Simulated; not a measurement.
# Geometry relaxation of BNH6O

The run: geometry relaxation of BNH6O. Method and program: RKS B3LYP-D4/def2-mTZVP.

The input holds or restrains some coordinates. It belongs to a series of runs on one base structure; here: pulled along the bonds that form and break, towards end B. Figures and captions count atoms from 1; the log counts them from 0 in places.

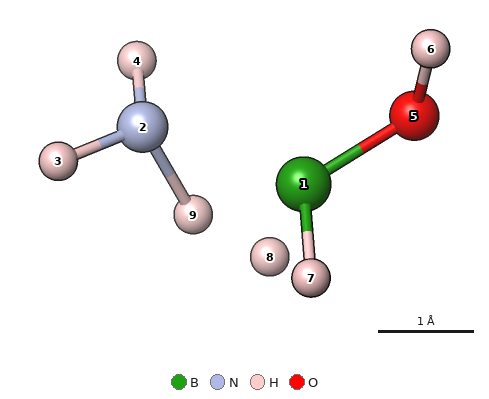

Figure 1. The starting structure (ball-and-stick view, seen at a tilt; atoms are numbered from 1 in the order of the input). Bond lengths as drawn: B–H 1.19 Å, B–O 1.41 Å, H–N 1.06 to 1.28 Å and H–O 1.01 Å.

**The input**
```yaml
crystal:
  periodic: [false, false, false]
  atoms:
    - { symbol: B, position_ang: [0.0, 0.0, 0.0] }
    - { symbol: "N", position_ang: [0.0, 0.0, 1.9] }
    - { symbol: H, position_ang: [-0.877, -0.2713, 2.43] }
    - { symbol: H, position_ang: [0.877, 0.2713, 2.43] }
    - { symbol: O, position_ang: [1.2211, 0.0, -0.705] }
    - { symbol: H, position_ang: [1.5209, -0.9519, -0.8599] }
    - { symbol: H, position_ang: [-1.0305, 0.0, -0.595] }
    - { symbol: H, position_ang: [-0.1864, 1.4017, 0.4698] }
    - { symbol: H, position_ang: [-0.1534, 1.1538, 1.3606] }
basis:
  gaussian: { orbitals: def2-mTZVP }
hamiltonian:
  xc: b3lyp
  dispersion: d4
relax:
  f_tol: 0.15
  max_steps: 25
  restrain:
    - { distance: [0, 7], at: 1.19, k: 30.0 }
    - { distance: [8, 1], at: 1.06, k: 30.0 }
    - { distance: [0, 1], at: 2.75, k: 30.0 }
    - { distance: [8, 7], at: 1.86, k: 30.0 }
output:
  orbitals: {}
```

Run on 1 thread of Intel Xeon (Sapphire Rapids), 32 GiB of memory available, shared host.

Command:
```bash
dft run input.yaml --threads 1 --pin off --max-ram 2048MiB --backend cpu --events-out ev --progress --plain --runs-dir out
```

**Log**
```
The last accepted step is kept in [file] (removed where the run ends without a failure and the disk answers)
Engine: dft, x86_64-unknown-linux-gnu
Functional definition: B3LYP
  parameter a0 = 0.2
  parameter ax = 0.72
  parameter ac = 0.81
  exchange = (1 - a0 - ax)*slater_x + ax*b88_x + a0*exact_x
  correlation = (1 - ac)*vwn_rpa_c + ac*lyp_c
816 factors; integrals over basis functions are off by at most 7.1e-4 eV
mean field evaluation 1: about -4301.1664 eV, gradient 7.3e1 eV
mean field evaluation 2: about -4282.1598 eV, gradient 1.2e2 eV
mean field evaluation 4: about -4310.6496 eV, gradient 3.5e0 eV
mean field evaluation 8: about -4310.6831 eV, gradient 4.5e-2 eV
mean field -4310.68308659 eV, -158.4146815463 hartree, gradient 1.1e-5 eV, S^2 0.000000; 0 other end points of the search recorded, 0 dependent functions left out
the calculation of the forces begins
reference -4310.68332118 eV, -158.4146901674 hartree; 13, 13 occupied and 67, 67 virtual orbitals, 816 factors
relax step   1: F+E_penalty+E_count = -4310.84239899 eV  Δ(F+E_penalty+E_count) = +0.000e0 eV  max|allowed force component| = 3.652e0 eV/Å  E_restraint = 26.03954229 eV  max|allowed force component, restraints' pulls added| = 3.262e1 eV/Å  Δτ_max = 0.0000 Å  (25 SCF iters, accepted)
  distance B 0 - H 7 = 1.4900 Å
  distance H 8 - N 1 = 1.2829 Å
  distance B 0 - N 1 = 1.9000 Å
  distance H 8 - H 7 = 0.9252 Å
these checks for a lower state are left out or cut short: starts, cluster_reference, orbital_swaps, neighbouring_geometries, increment
816 factors; integrals over basis functions are off by at most 7.4e-4 eV
mean field evaluation 16: about -4310.5063 eV, gradient 1.6e1 eV
mean field -4311.61201479 eV, -158.4488190279 hartree, gradient 2.2e-5 eV, S^2 0.000000; 0 other end points of the search recorded, 0 dependent functions left out
[... from here on the field's lines of each further geometry are left out, up to the last ...]
relax step   2: F+E_penalty+E_count = -4311.76522021 eV  Δ(F+E_penalty+E_count) = -9.228e-1 eV  max|allowed force component| = 4.598e0 eV/Å  E_restraint = 11.20054175 eV  max|allowed force component, restraints' pulls added| = 1.964e1 eV/Å  Δτ_max = 0.1949 Å  (28 SCF iters, accepted)
relax step   3: F+E_penalty+E_count = -4312.73317385 eV  Δ(F+E_penalty+E_count) = -9.680e-1 eV  max|allowed force component| = 3.604e0 eV/Å  E_restraint = 2.83284462 eV  max|allowed force component, restraints' pulls added| = 9.424e0 eV/Å  Δτ_max = 0.1949 Å  (27 SCF iters, accepted)
relax step   4: F+E_penalty+E_count = -4313.23074277 eV  Δ(F+E_penalty+E_count) = -4.976e-1 eV  max|allowed force component| = 2.462e0 eV/Å  E_restraint = 0.25645174 eV  max|allowed force component, restraints' pulls added| = 3.029e0 eV/Å  Δτ_max = 0.1948 Å  (28 SCF iters, accepted)
relax step   5: F+E_penalty+E_count = -4313.50612120 eV  Δ(F+E_penalty+E_count) = -2.754e-1 eV  max|allowed force component| = 2.768e0 eV/Å  E_restraint = 0.07252796 eV  max|allowed force component, restraints' pulls added| = 2.130e0 eV/Å  Δτ_max = 0.1998 Å  (27 SCF iters, accepted)
relax step   6: F+E_penalty+E_count = -4313.68831450 eV  Δ(F+E_penalty+E_count) = -1.822e-1 eV  max|allowed force component| = 1.708e0 eV/Å  E_restraint = 0.08206799 eV  max|allowed force component, restraints' pulls added| = 2.348e0 eV/Å  Δτ_max = 0.1942 Å  (27 SCF iters, accepted)
relax step   7: F+E_penalty+E_count = -4313.71821020 eV  Δ(F+E_penalty+E_count) = -2.990e-2 eV  max|allowed force component| = 1.102e0 eV/Å  E_restraint = 0.01710150 eV  max|allowed force component, restraints' pulls added| = 1.102e0 eV/Å  Δτ_max = 0.2000 Å  (29 SCF iters, accepted)
relax step   8: F+E_penalty+E_count = -4313.82590300 eV  Δ(F+E_penalty+E_count) = -1.077e-1 eV  max|allowed force component| = 1.172e0 eV/Å  E_restraint = 0.01132626 eV  max|allowed force component, restraints' pulls added| = 1.172e0 eV/Å  Δτ_max = 0.1915 Å  (27 SCF iters, accepted)
the calculation of the forces begins
reference -4313.75463637 eV, -158.5275589188 hartree; 13, 13 occupied and 67, 67 virtual orbitals, 816 factors
relax step   9: F+E_penalty+E_count = -4313.88689167 eV  Δ(F+E_penalty+E_count) = -6.099e-2 eV  max|allowed force component| = 7.581e-1 eV/Å  E_restraint = 0.01138875 eV  max|allowed force component, restraints' pulls added| = 1.310e-1 eV/Å  Δτ_max = 0.1538 Å  (27 SCF iters, accepted)
```

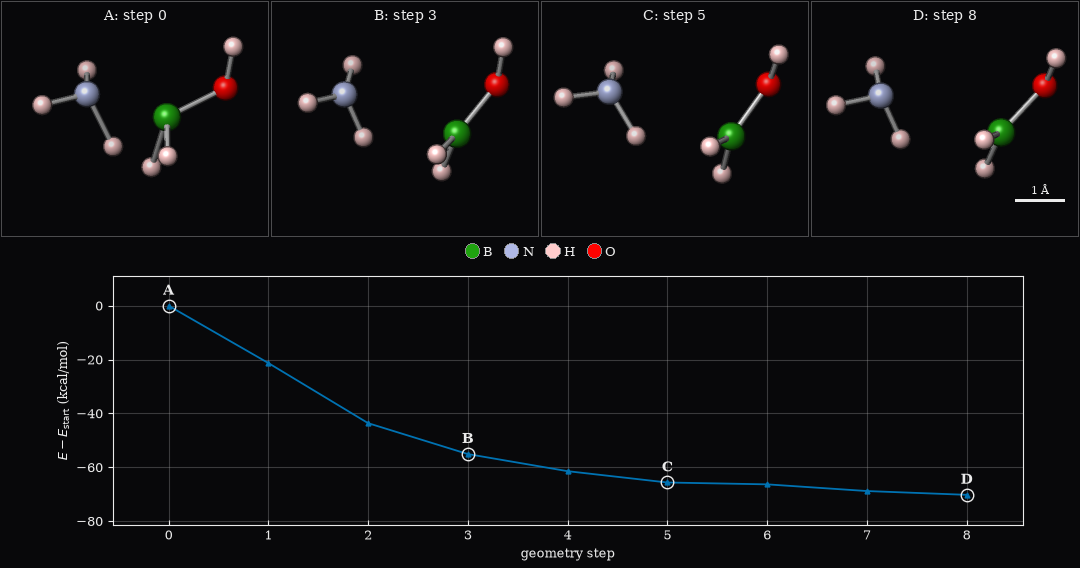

Figure 2. Frames of the restrained relaxation (ball-and-stick view, seen at a tilt) above the curves, on which the letters mark them (the first geometry is step 0 here and step 1 in the log).

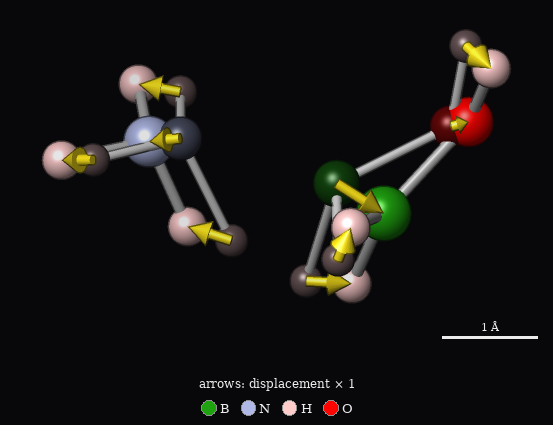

Figure 3. Start (faint) and end (solid) with the displacements as yellow arrows, at true length (ball-and-stick view, seen at a tilt). The two geometries are laid on each other by the best rigid fit. After 8 geometry steps the energy has fallen by 70.2 kcal/mol. Largest force component: 3.7 eV/Å at the start, 0.76 eV/Å at the end. The largest move after the best rigid fit is that of B1, 0.59 Å. By element the largest moves are B 0.59 Å, H 0.49 Å, N 0.37 Å, O 0.20 Å. Distances before and after: B1–H8 1.490 → 1.191 Å, N2–H9 1.283 → 1.036 Å, B1–O5 1.410 → 1.358 Å, N2–H3 1.060 → 1.014 Å. Among the angles that change: H7–B1–H8 92.8° → 122.2°, H4–N2–H9 94.5° → 107.6°, H3–N2–H4 120.0° → 108.1°. (Atoms are counted from 1 in the order of the input.)

```
  distance B 0 - H 7 = 1.1915 Å
  distance H 8 - N 1 = 1.0362 Å
  distance B 0 - N 1 = 2.7432 Å
  distance H 8 - H 7 = 1.8719 Å
816 factors; integrals over basis functions are off by at most 7.1e-4 eV
mean field -4313.75440002 eV, -158.5275502330 hartree, gradient 2.1e-5 eV, S^2 0.000000; 1 other end points of the search recorded, 0 dependent functions left out
the calculation of the forces begins
reference -4313.75463637 eV, -158.5275589188 hartree; 13, 13 occupied and 67, 67 virtual orbitals, 816 factors
Total energy: -4313.88712802 eV, -158.5324278971 hartree
Atom 0 at     0.071684     0.338579    -0.479908 Å, force     0.070753    -0.008058     0.081616 eV/Å
Atom 1 at    -0.075841     0.082965     2.247328 Å, force    -0.153127     0.698688    -0.505735 eV/Å
Atom 2 at    -0.869881    -0.146917     2.835005 Å, force    -0.034737    -0.015261     0.045545 eV/Å
Atom 3 at     0.742121     0.168280     2.841473 Å, force     0.032283     0.012682     0.027144 eV/Å
Atom 4 at     1.322325    -0.016854    -0.873331 Å, force    -0.130986     0.032683     0.042044 eV/Å
Atom 5 at     1.344209    -0.897298    -1.266073 Å, force     0.086758    -0.100127    -0.055669 eV/Å
Atom 6 at    -0.872635    -0.356380    -0.704212 Å, force     0.015917     0.019160     0.007009 eV/Å
Atom 7 at    -0.037762     1.420011     0.008071 Å, force    -0.016854     0.118368    -0.296697 eV/Å
Atom 8 at    -0.252519     1.011215     1.822148 Å, force     0.129992    -0.758135     0.654743 eV/Å
Dipole moment:    -0.090398    -0.086141     0.246236 e Å
```

**Trajectory as extended XYZ (Å, eV, eV/Å), 9 frames, from step=1 to step=9**
```
9
Properties=species:S:1:pos:R:3:forces:R:3 step=1 energy=-4310.84240
B     0.0000    0.0000    0.0000    0.7773   3.6523   0.8888
N     0.0000    0.0000    1.9000   -0.2760   0.3065   0.1990
H    -0.8770   -0.2713    2.4300    1.9193   0.1567  -0.4225
H     0.8770    0.2713    2.4300   -1.4858  -1.2660  -0.4731
O     1.2211    0.0000   -0.7050   -0.2486  -2.6136   1.0271
H     1.5209   -0.9519   -0.8599   -0.3261   1.6790   0.0456
H    -1.0305    0.0000   -0.5950   -0.3420  -1.1915   0.6666
H    -0.1864    1.4017    0.4698    0.2060   1.1067  -2.7837
H    -0.1534    1.1538    1.3606   -0.2240  -1.8302   0.8522
9
Properties=species:S:1:pos:R:3:forces:R:3 step=2 energy=-4311.76522
B    -0.0055    0.0893   -0.1175    0.7267   4.5979   0.6367
N    -0.0052    0.0188    2.0257   -0.2781   3.2492  -3.5296
H    -0.8747   -0.2760    2.4514    0.6705  -0.0206   0.9834
H     0.8801    0.2623    2.4512   -0.2154  -1.1433   1.1678
O     1.2371   -0.0108   -0.7123    0.1640  -1.9468   0.7229
H     1.5174   -0.9476   -0.8591   -0.2427   0.9104  -0.1879
H    -1.0464   -0.0126   -0.6036   -0.9923  -1.7818   0.0408
H    -0.1823    1.4030    0.2750    0.5175  -0.7690  -1.2944
H    -0.1487    1.0770    1.5198   -0.3503  -3.0960   1.4603
9
Properties=species:S:1:pos:R:3:forces:R:3 step=3 energy=-4312.73317
B    -0.0083    0.2079   -0.2722    0.4903   3.3459   0.5507
N    -0.0112    0.0651    2.1229   -0.2955   2.3444  -3.6044
H    -0.8742   -0.2759    2.4770    0.1398  -0.4267   1.4740
H     0.8898    0.2481    2.4828    0.7059  -1.2106   1.8786
O     1.2565   -0.0266   -0.7136    0.2413  -0.8102   0.4080
H     1.5119   -0.9475   -0.8631   -0.2031   0.0122  -0.3179
H    -1.0691   -0.0478   -0.6145   -0.9482  -1.9473  -0.3315
H    -0.1675    1.3780    0.1229    0.5636  -0.2566  -0.6020
H    -0.1562    1.0023    1.6883   -0.6942  -1.0511   0.5445
9
Properties=species:S:1:pos:R:3:forces:R:3 step=4 energy=-4313.23074
B     0.0018    0.3244   -0.4280   -0.6015   0.3663   0.4724
N    -0.0187    0.0927    2.1981    0.2951   1.8022  -2.4621
H    -0.8744   -0.3004    2.5325    0.4644  -0.4225   1.2274
H     0.9196    0.2038    2.5484   -0.3871  -1.1599   1.2294
O     1.2835   -0.0395   -0.7089   -0.2600   0.1497   0.1539
H     1.4965   -0.9600   -0.8772   -0.2847  -0.3177  -0.2842
H    -1.1090   -0.1333   -0.6369    0.8903  -0.7634  -0.2199
H    -0.1360    1.4085    0.0188    0.3578   0.6850  -0.3504
H    -0.1917    1.0075    1.7838   -0.4743  -0.3396   0.2334
9
Properties=species:S:1:pos:R:3:forces:R:3 step=5 energy=-4313.50612
B     0.0371    0.3618   -0.4154   -0.2644   0.2607  -0.2220
N    -0.0557    0.0539    2.2509    0.1692   1.4558  -2.7682
H    -0.8756   -0.2629    2.7288    0.3713  -0.0510   0.9710
H     0.8729    0.2216    2.6045   -0.3653  -0.5852   1.1238
O     1.2930   -0.0342   -0.7491   -0.0512   0.0139   0.1801
H     1.4536   -0.9539   -0.9962   -0.3480  -0.0181  -0.0593
H    -1.0230   -0.1669   -0.6009    0.4354  -0.5662  -0.0821
H    -0.0713    1.4946   -0.0637    0.2798   0.2487  -0.0350
H    -0.2593    0.8896    1.6716   -0.2268  -0.7587   0.8917
9
Properties=species:S:1:pos:R:3:forces:R:3 step=6 energy=-4313.68832
B     0.0721    0.4355   -0.4683   -0.3867   0.0422   0.0295
N    -0.0647    0.0081    2.2695   -0.4352   0.7926  -1.6517
H    -0.8187   -0.2773    2.9003    0.6276   0.5184  -0.1190
H     0.8079    0.3158    2.6876   -0.4338  -0.1257   0.4203
O     1.2889   -0.0531   -0.7444    0.6952  -0.2730  -0.4090
H     1.3479   -0.9639   -1.0817   -0.2569   0.3052   0.2461
H    -0.9275   -0.2010   -0.6015    0.0085  -0.0071  -0.1265
H     0.0319    1.5849   -0.1127    0.0297  -0.1580  -0.0978
H    -0.3661    0.7546    1.5817    0.1516  -1.0945   1.7079
9
Properties=species:S:1:pos:R:3:forces:R:3 step=7 energy=-4313.71821
B     0.0925    0.4102   -0.5185   -0.2632   0.4119   0.3677
N    -0.0765    0.0070    2.1816   -0.1274   0.4327  -0.4205
H    -0.8067   -0.1319    2.8620   -0.3380  -0.2341   0.2222
H     0.7841    0.1181    2.7057    0.1376   0.1934  -0.0894
O     1.3498    0.0461   -0.8955   -0.7779  -1.1018   0.4448
H     1.2732   -0.9327   -0.9359    0.6857   0.5247  -0.4902
H    -0.8642   -0.2937   -0.6353    0.1737  -0.1812  -0.1619
H    -0.0800    1.4869   -0.0419    0.1602   0.3600  -0.4395
H    -0.3004    0.8936    1.7084    0.3493  -0.4056   0.5668
9
Properties=species:S:1:pos:R:3:forces:R:3 step=8 energy=-4313.82590
B     0.0584    0.3825   -0.5191   -0.2242   0.2846   0.7178
N    -0.0372    0.0704    2.2139   -0.7856   0.2470   0.2102
H    -0.8530   -0.2238    2.7941    0.7796   0.5176  -0.6996
H     0.7525    0.1809    2.8451   -0.0069   0.0176  -0.0676
O     1.3123   -0.0006   -0.8287    0.1199  -1.1724  -0.4868
H     1.3071   -0.9431   -1.1241    0.2442   0.9390   0.1814
H    -0.8770   -0.3274   -0.6968   -0.1103  -0.0394  -0.1528
H    -0.0718    1.4713   -0.0289    0.0203   0.0343  -0.5042
H    -0.2195    0.9933    1.7750   -0.0370  -0.8284   0.8018
9
Properties=species:S:1:pos:R:3:forces:R:3 step=9 energy=-4313.88689
B     0.0717    0.3386   -0.4799    0.0708  -0.0081   0.0816
N    -0.0758    0.0830    2.2473   -0.1531   0.6987  -0.5057
H    -0.8699   -0.1469    2.8350   -0.0347  -0.0153   0.0455
H     0.7421    0.1683    2.8415    0.0323   0.0127   0.0271
O     1.3223   -0.0169   -0.8733   -0.1310   0.0327   0.0420
H     1.3442   -0.8973   -1.2661    0.0868  -0.1001  -0.0557
H    -0.8726   -0.3564   -0.7042    0.0159   0.0192   0.0070
H    -0.0378    1.4200    0.0081   -0.0169   0.1184  -0.2967
H    -0.2525    1.0112    1.8221    0.1300  -0.7581   0.6547
```

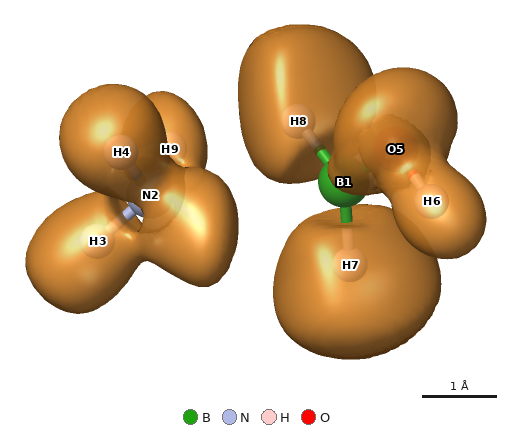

Figure 4. Isosurface of the ELF at 0.75 (orange), seen from the side. Core shells and regions of very low density are left out. Along the contacts the grid gives the following. B1···N2 (2.74 Å): the ELF is only about 0.10 between them. B–O (1.36 Å): the ELF peaks at about 0.90 between the atoms, which marks a shared but strongly polarised pair.

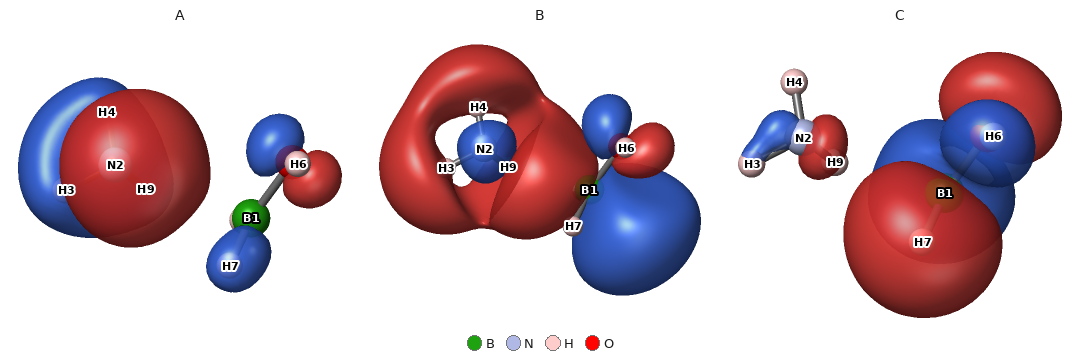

Figure 5. Three frontier orbitals at ±0.06 Å⁻³ᐟ² (red and blue are the two phases). C is the HOMO−1 (−8.40 eV). Its weight (Hirshfeld) is mainly on B1 (30 %), O5 (25 %), H7 (25 %) and H8 (20 %). A is the HOMO (−7.44 eV). B is the LUMO (0.02 eV). It lies mainly on B1 (45 %), O5 (10 %) and N2 (10 %). The HOMO–LUMO gap is 7.46 eV between the orbital energies.

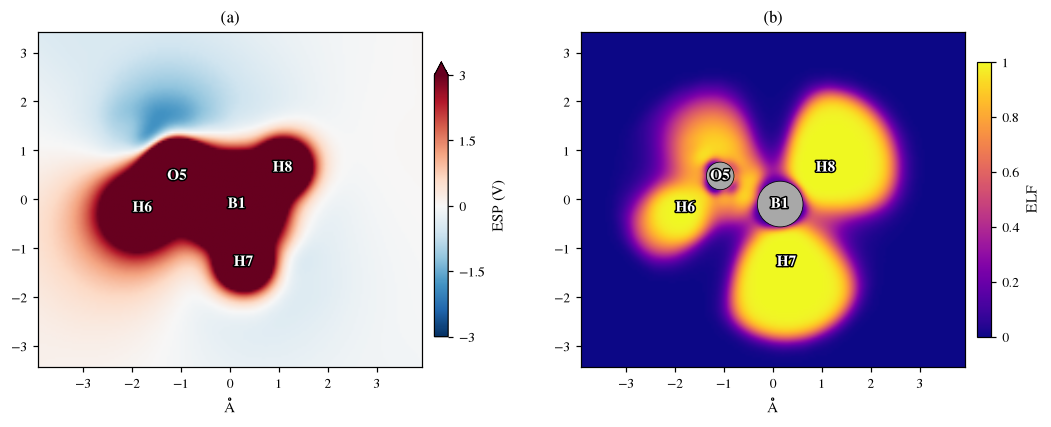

Figure 6. (a) electrostatic potential; (b) electron localisation function on the plane of atoms H7, B1 and H8. Grey discs, where drawn, cover atomic cores. The section cuts through B, O and H sites. B–H (1.19 Å): the ELF climbs to about 1 towards the hydrogen; a covalent bond by its length.

**Results in brief**

- outcome: converged under the restraints of the input
- total energy: −4313.8871 eV
- mean-field energy: −4313.7546 eV
- largest force (length of the vector) at the end, held atoms and coordinates included: 1.010 eV/Å
- wall time: 19 s
- peak memory: 0.14 GiB
